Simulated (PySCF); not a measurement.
# C₄H₁₀N₂O₂Si: what the fields show

```xyz
19

C    -2.1254   -1.5217   -0.0460
C    -1.8663   -0.2166   -0.1295
C    -2.9471    0.7885   -0.0721
N    -2.8056    2.0367   -0.1134
O    -0.6462    0.3219   -0.2675
Si    0.8317   -0.3378   -0.1982
N     1.1149   -0.9213    1.3993
O     1.7095    0.9753   -0.5189
C     3.0966    1.0608   -0.5294
H    -3.1347   -1.8749    0.0527
H    -1.3420   -2.2559   -0.0877
H    -3.9551    0.3959    0.0183
H    -1.8293    2.3270   -0.1965
H     1.0136   -1.3453   -1.2488
H     0.4287   -1.5025    1.8503
H     2.0402   -1.1949    1.6834
H     3.3728    2.0782   -0.8068
H     3.5251    0.3628   -1.2531
H     3.5088    0.8328    0.4564
```

Geometry: GFN2-xTB.

Level of theory: PBE0/pcSseg-1, SCF density, gas phase, non-relativistic in PySCF 2.14.0.

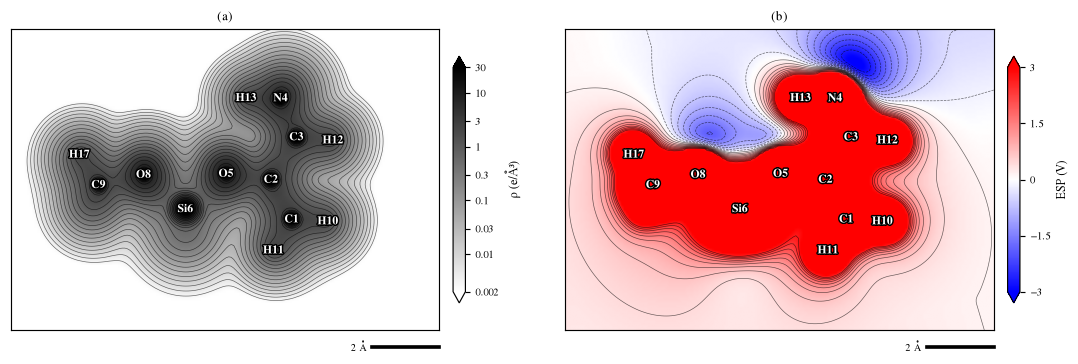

Figure 1. (a) total electron density; (b) electrostatic potential on the plane of atoms C2, C1 and H11.

**What do the fields say about this system?**

The plane passes through C, N, O, Si and H nuclei.
C–N (1.26 Å): ρ at the midpoint is about 2.9 e/Å³.
C–C (1.33 Å): ρ at the midpoint is about 2.3 e/Å³.
C–O (1.34 Å): ρ is about 2.4 e/Å³ halfway.
Si–O (1.61 Å): the density is about 1.2 e/Å³ at the midpoint.
N–H (1.02 Å): ρ at the midpoint is about 2.8 e/Å³.
In this plane, outside the dense part of the molecule, the potential is most negative (−3.1 V) near N4.

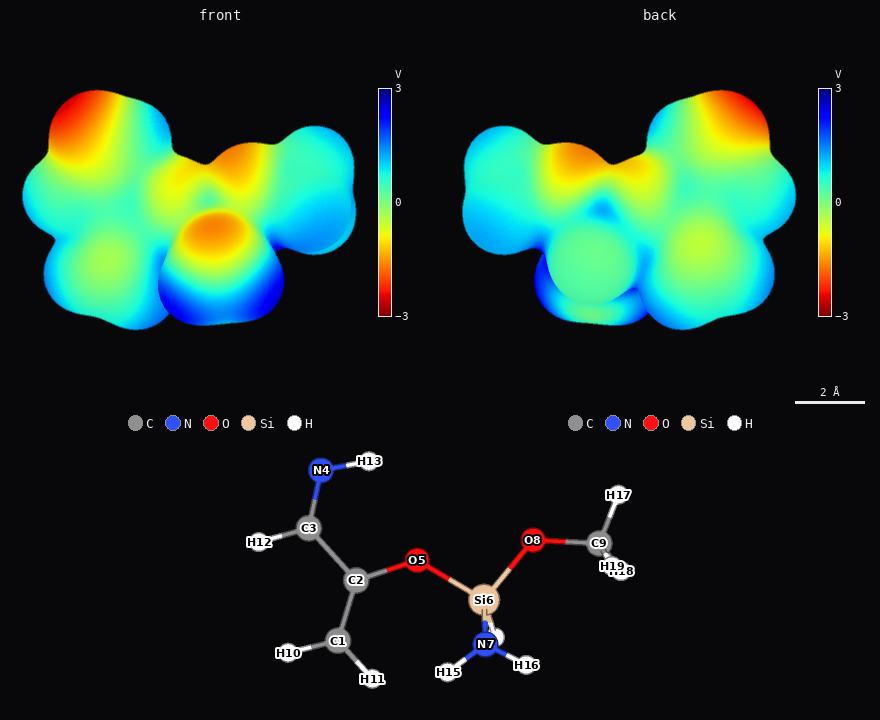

Figure 2. The electrostatic potential painted on the density surface at 0.004 e/bohr³, seen from the front and from behind; red is negative and blue positive. The bare structure is drawn below in the same view.

**Which sites attract a positive test charge, and which a negative one?**

A positive charge is drawn to the negative regions and a negative charge to the positive ones. The most negative region (about −2.5 V) lies over N4, the most positive (about +2.6 V) over Si6 and H16. N4 is a likely acceptor of a hydrogen bond.

The PBE0/pcSseg-1 NMR shielding run behind this (19 atoms in its input) needed 53 s on one thread of Arm Neoverse V1, with a peak memory of 0.93 GiB. The host was shared with other jobs, which can slow a run.
